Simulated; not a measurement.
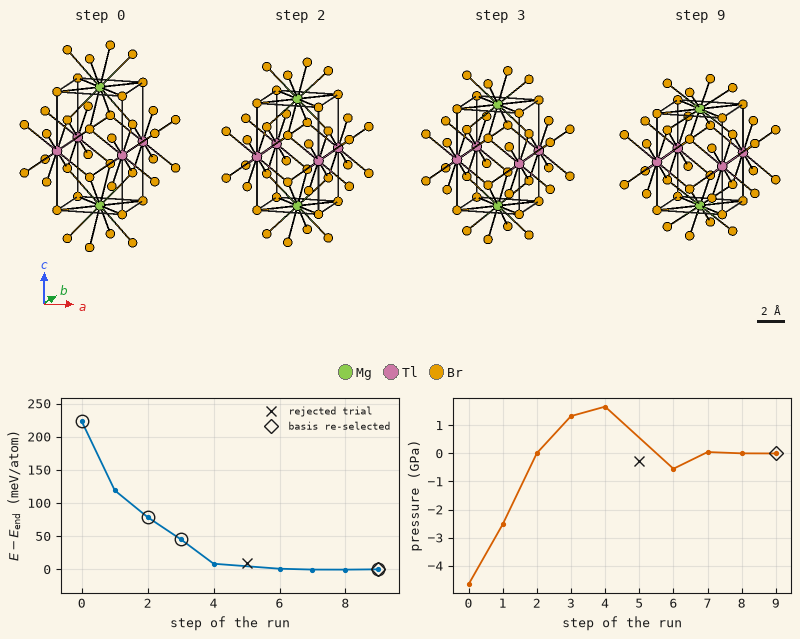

Frames of a relaxation of a crystal of MgTlBr5 (built on the MgPPd5-123 type type), marked on the history of the run. Style: ball-and-stick. Shown: the cell of the calculation, slightly off an axis.

All numbers below come from DFT, PBEsol, plane waves, PAW. Settings: plane-wave cutoff 420 eV; k-point mesh 4 × 4 × 2; occupations fermi dirac; smearing width 0.03 eV; no spin polarisation; cell and atoms relaxed; force threshold 0.01 eV/Å; at most 120 steps.

### Describe the path.

The energy falls by 223 meV per atom in 7 accepted moves (9 points after the start). Largest force component: 0.17 eV/Å at the start, 0.0011 eV/Å at the end. Pressure: −4.66 GPa at the start and 0.00 GPa at the end. The line search rejected the trial step at point 5 of the run, counted from 0. At 1 point the geometry stayed and the basis and grid were re-selected for the new cell (energy shift of 0.4 meV per atom at most each time). The largest moves relative to the cell, 0.40 Å, are those of Br atoms. Tl and Mg stay in place. Cell: a = b 5.084 → 5.088 Å (+0.1 %), c 9.001 → 7.343 Å (−18.4 %). Volume −18.3 %. Some distances before and after: Br–Mg 3.685 → 3.102 Å, Br–Br 3.685 → 3.102 Å, Br–Tl 3.134 → 3.173 Å. The space group stays P4/mmm (No. 123). The run took 20 s on 4 threads of Arm Neoverse V1, on a shared host, peak memory 0.6 GiB. Energy changes below include the shifts from bases selected anew. From step 0 to 2: Br atoms move most (0.12 Å), volume −19.6 %, energy −144 meV per atom. From step 2 to 3: Br atoms move most (0.10 Å), volume −3.5 %, energy −33.2 meV per atom. From step 3 to 9: Br atoms move most (0.19 Å), volume +5.3 %, energy −45.4 meV per atom.

| step | E − E(0), meV/atom | largest force component, eV/Å | pressure, GPa | volume, Å³/atom | note |
| --- | --- | --- | --- | --- | --- |
| 0 | 0.00 | 0.1652 | -4.66 | 33.233 |  |
| 1 | -103.93 | 0.2078 | -2.53 | 29.128 |  |
| 2 | -144.41 | 0.2209 | 0.01 | 26.703 |  |
| 3 | -177.58 | 0.2252 | 1.33 | 25.778 |  |
| 4 | -214.55 | 0.1260 | 1.66 | 25.806 |  |
| 5 | -213.43 | 0.3017 | -0.28 | 27.915 | rejected |
| 6 | -222.07 | 0.0902 | -0.55 | 27.525 |  |
| 7 | -223.38 | 0.0202 | 0.05 | 27.151 |  |
| 8 | -223.44 | 0.0012 | 0.00 | 27.154 |  |
| 9 | -222.99 | 0.0011 | 0.00 | 27.154 | same geometry, new basis |
